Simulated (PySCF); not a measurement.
## Excited-state calculation of C8H6

C8H6, computed with TDDFT PBE0/def2-SVPD, vertical, gas phase, core orbitals frozen in the response (PySCF 2.14.0).

The geometry comes from this level: GFN2-xTB.

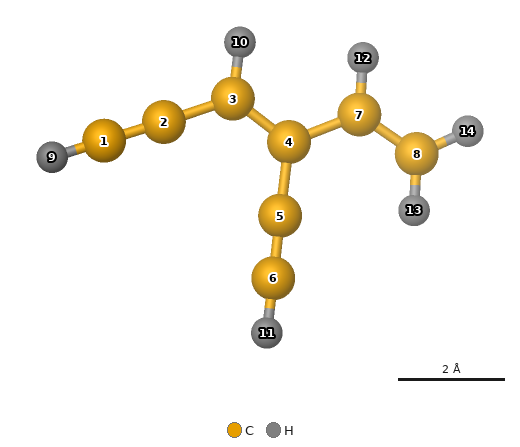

Fig. 1: The structure as given in the input (ball-and-stick view, seen on its broad side; atoms are numbered from 1 in the order of the input).

**Input file**
```
{"job": {"kind": "uv", "xc": "PBE0", "basis": "def2-SVPD", "nstates": 6, "ntriplets": 2}, "charge": 0, "multiplicity": 1}
C      2.515507     2.224998     0.488770
C      1.745372     1.340615     0.757334
C      0.861235     0.309231     1.099947
C     -0.071588    -0.195511     0.257471
C     -0.199362     0.316256    -1.056715
C     -0.317978     0.742161    -2.173062
C     -0.960268    -1.267087     0.672630
C     -1.895537    -1.808486    -0.100915
H      3.184997     2.996109     0.249143
H      0.954325    -0.085763     2.104395
H     -0.415467     1.119690    -3.146786
H     -0.817432    -1.619310     1.686743
H     -2.052517    -1.471483    -1.112074
H     -2.531965    -2.601893     0.250953
```

The first line tells a small driver script what to run in PySCF; the rest is the geometry in Å.

Launched with:
```bash
OMP_NUM_THREADS=1 python <driver script> task.json out
```

**Log**
```
coarse grid: 12408 points
cycle   1  E = -307.5883404273  dE =  1.204e+00  |g| = 4.153e-01  |ddm| = 1.975e+01
cycle   2  E = -307.5958553936  dE = -7.515e-03  |g| = 3.820e-01  |ddm| = 3.397e+00
cycle   3  E = -307.6325244745  dE = -3.667e-02  |g| = 1.088e-01  |ddm| = 1.278e+00
cycle   4  E = -307.6350776298  dE = -2.553e-03  |g| = 5.422e-02  |ddm| = 3.340e-01
cycle   5  E = -307.6357873949  dE = -7.098e-04  |g| = 1.986e-02  |ddm| = 1.243e-01
cycle   6  E = -307.6358751371  dE = -8.774e-05  |g| = 5.335e-03  |ddm| = 6.187e-02
cycle   7  E = -307.6358824211  dE = -7.284e-06  |g| = 1.392e-03  |ddm| = 1.424e-02
final grid: 121896 points
cycle   8  E = -307.6861987958  dE = -3.672e-05  |g| = 5.371e-03  |ddm| = 2.698e-01
cycle   9  E = -307.6861996864  dE = -8.906e-07  |g| = 5.242e-03  |ddm| = 5.696e-02
cycle  10  E = -307.6862066136  dE = -6.927e-06  |g| = 1.677e-03  |ddm| = 2.147e-02
cycle  11  E = -307.6862073331  dE = -7.195e-07  |g| = 2.209e-04  |ddm| = 3.493e-03
cycle  12  E = -307.6862073411  dE = -7.979e-09  |g| = 1.372e-04  |ddm| = 7.642e-04
cycle  13  E = -307.6862073453  dE = -4.223e-09  |g| = 5.206e-05  |ddm| = 3.359e-04
cycle  14  E = -307.6862073459  dE = -6.471e-10  |g| = 1.544e-05  |ddm| = 1.345e-04
```

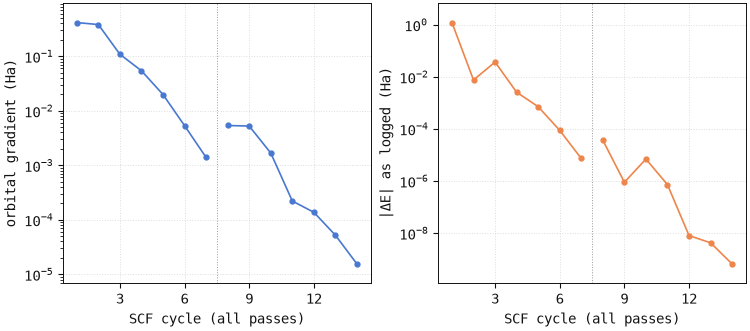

Fig. 2: Convergence of the self-consistent field: orbital gradient and size of the energy change against the SCF cycle. The dotted line marks the change from a coarse to the final integration grid. The first 7 cycles use a coarse grid, the final grid takes over at cycle 8, and the field converges after 14 cycles in all.

```
converged SCF energy = -307.6862073459

Static polarisability (au): isotropic 104.274, principal 54.057 97.704 161.061

Singlet excitations
state   eV       nm        f      main configurations
  1   4.3967    282.0   0.56083   H->L 0.95
  2   4.6251    268.1   0.00004   H-1->L 0.96
  3   4.8933    253.4   0.00000   H-3->L 0.95
  4   5.2525    236.0   0.05853   H-2->L 0.88, H->L+1 0.09
  5   5.7566    215.4   0.00002   H->L+2 0.92
  6   5.9238    209.3   0.12179   H->L+1 0.66, H-4->L 0.22

Triplet excitations (Tamm-Dancoff, eV): 2.3598 4.0525
```

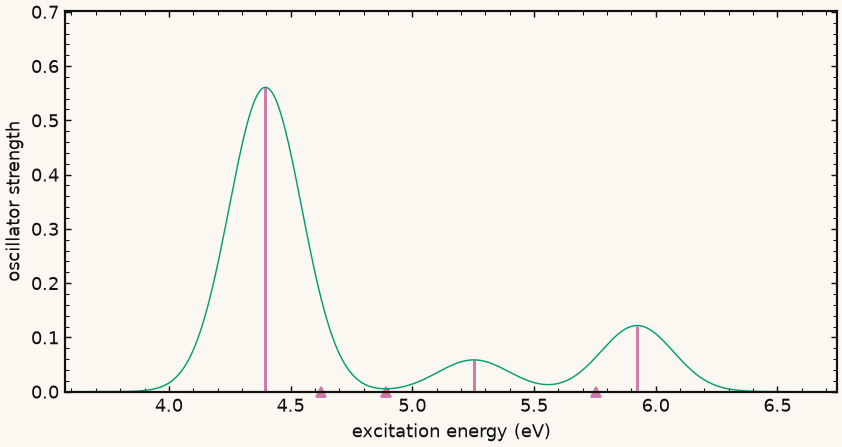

Fig. 3: Computed excitations as sticks (degenerate states added up, dark ones marked on the axis), with a Gaussian envelope of 0.35 eV full width at half maximum, scaled to the tallest. Of the 6 states the lowest lies at 4.40 eV (f = 0.561); the strongest line is at 4.40 eV, or 282 nm (f = 0.561).

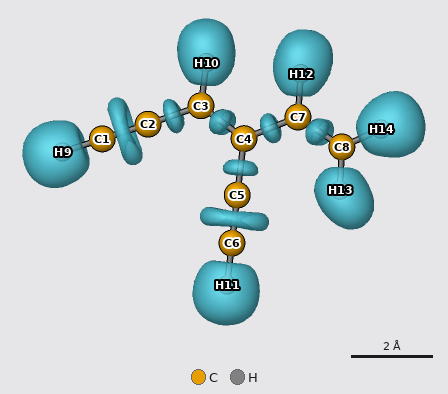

Fig. 4: Isosurface of the ELF at 0.85 (cyan), seen face on. Only the valence region is drawn (cores and ρ < 0.01 e/Å³ removed). Profiles from the grid: C–C (1.20 Å): the ELF peaks at about 0.85 between the atoms (a multiple bond by its length, whose ELF region spreads away from the axis). C–H (1.05 Å): the ELF climbs to about 1 towards the hydrogen, as it does in any bond to H (a covalent bond by its length).

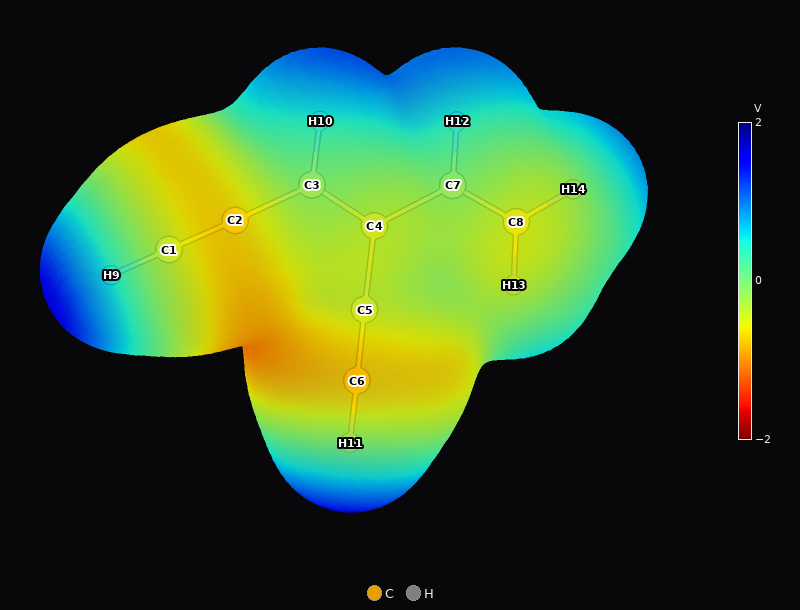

Fig. 5: The electrostatic potential painted on the density surface at 0.002 e/bohr³, seen at a tilt; red is negative and blue positive. Its dipole moment is 0.38 D.

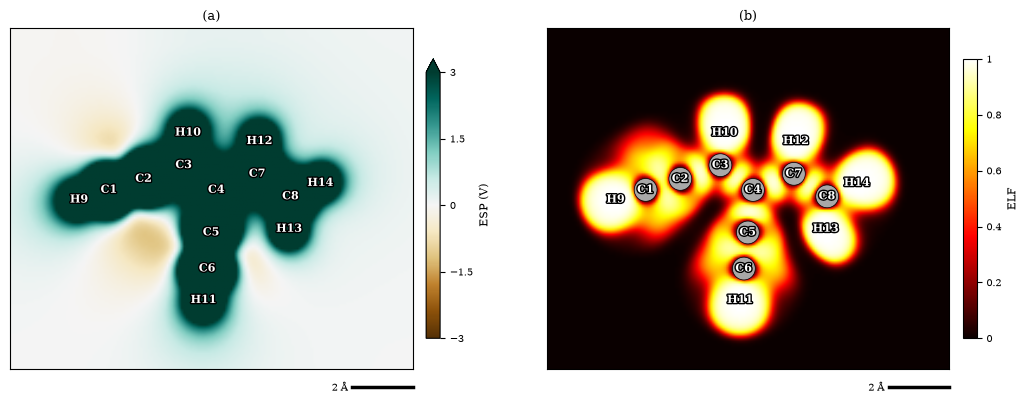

Fig. 6: (a) molecular electrostatic potential; (b) ELF on the molecular plane. Grey discs, where drawn, cover atomic cores. Atoms in the plane: C and H. C–C (1.20 Å): the ELF peaks at about 0.85 between the atoms (a multiple bond by its length, whose ELF region spreads away from the axis). C–H (1.05 Å): the ELF climbs to about 1 towards the hydrogen (a covalent bond by its length). C–C (1.33 Å): the ELF peaks at about 0.95 between the atoms (a multiple bond by its length, whose ELF region spreads away from the axis).

**Results in brief**

- outcome: converged
- total energy: −307.686207 hartree
- HOMO: −6.55 eV
- LUMO: −1.97 eV
- dipole moment: 0.38 D
- mean polarisability: 104.27 a.u.
- lowest singlet excitation: 4.40 eV
- hardware: 1 CPU thread, shared host
- wall time: 28 s
- peak memory: 1 GiB

Hardware: one thread of AMD EPYC 9R14. The machine was shared with other jobs.
